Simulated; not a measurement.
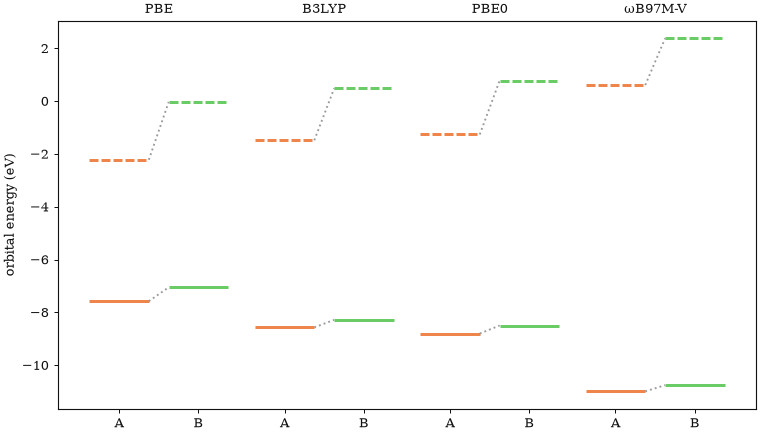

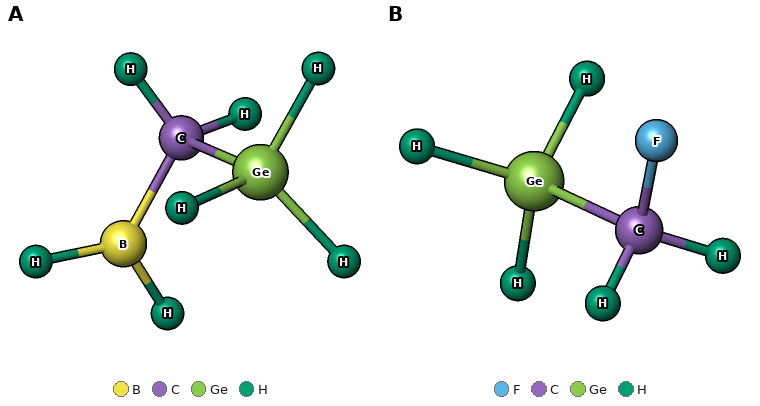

One change: A, CH₇BGe (SMILES B[CH2][GeH3]), becomes B, CH₅FGe (SMILES F[CH2][GeH3]). BH₂ on C is replaced by F. HOMO (solid) and LUMO (dashed) computed in def2-TZVPP at PBE0-D4/def2-TZVP geometries, both minima by their frequencies, gas phase. Empty levels above zero depend strongly on the basis.

Q: What does the change do to HOMO and LUMO?

A: PBE: the HOMO rises by 0.53 eV, the LUMO rises by 2.19 eV, and the separation goes from 5.36 to 7.02 eV. B3LYP: the HOMO rises by 0.29 eV, the LUMO rises by 1.96 eV, and the separation goes from 7.09 to 8.77 eV. PBE0: the HOMO rises by 0.30 eV, the LUMO rises by 2.04 eV, and the separation goes from 7.54 to 9.28 eV. ωB97M-V: the HOMO rises by 0.23 eV, the LUMO rises by 1.77 eV, and the separation goes from 11.60 to 13.14 eV.

Q: Do the functionals agree on the effect?

A: They agree on the direction for both levels; the HOMO shift lies between 0.23 and 0.53 eV and the LUMO shift between 1.77 and 2.19 eV, while the separations themselves differ by up to 6.2 eV between functionals.
